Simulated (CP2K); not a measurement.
# Trifluoroethylene: C 1s absorption

The C K edge of one free molecule of trifluoroethylene (C₂HF₃), computed by linear-response time-dependent DFT in CP2K (PBE with 45 % exact exchange, aug-cc-pVDZ basis) at a relaxed geometry; the core level is corrected by the GW2X method. Each line is drawn as a Gaussian of 0.6 eV full width. Dashed lines mark the ionisation thresholds.

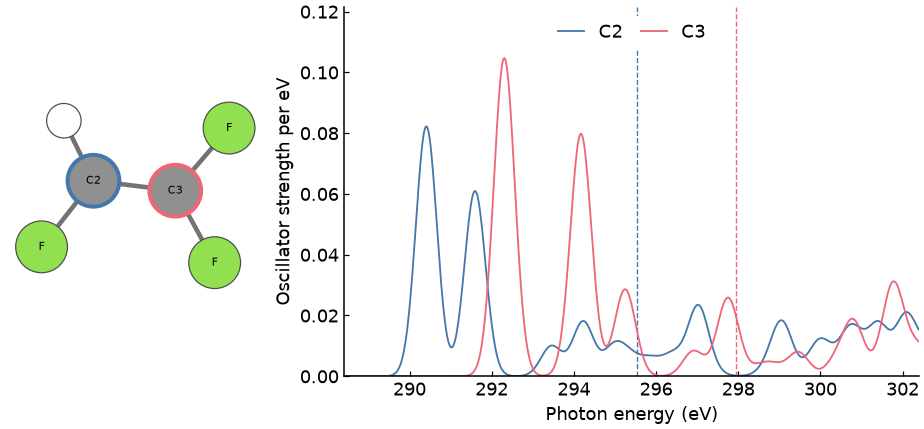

## Exercises

1. Which C atom has its first maximum at the lowest photon energy?
2. How far apart are the first maxima of C2 and C3?

## Answers

1. C2 (bonded to C, F and H), at 290.4 eV.
2. 1.9 eV.

The level of C3 is the deepest: its ionisation energy, 298.0 eV, exceeds that of C2 by 2.4 eV. Against measured spectra such C 1s lines come out up to 2.5 eV too high, by how much varies from molecule to molecule. Vibrations aren't included. Past the threshold the finite basis replaces the continuum by separate lines, which shouldn't be read one by one.

Cost of the run (CP2K, core-level spectrum, PBEh(45%), all-electron, C2HF3, 6 atoms, basis aug-cc-pVDZ): 14 s of wall time on 2 threads of Arm Neoverse V2, shared host.
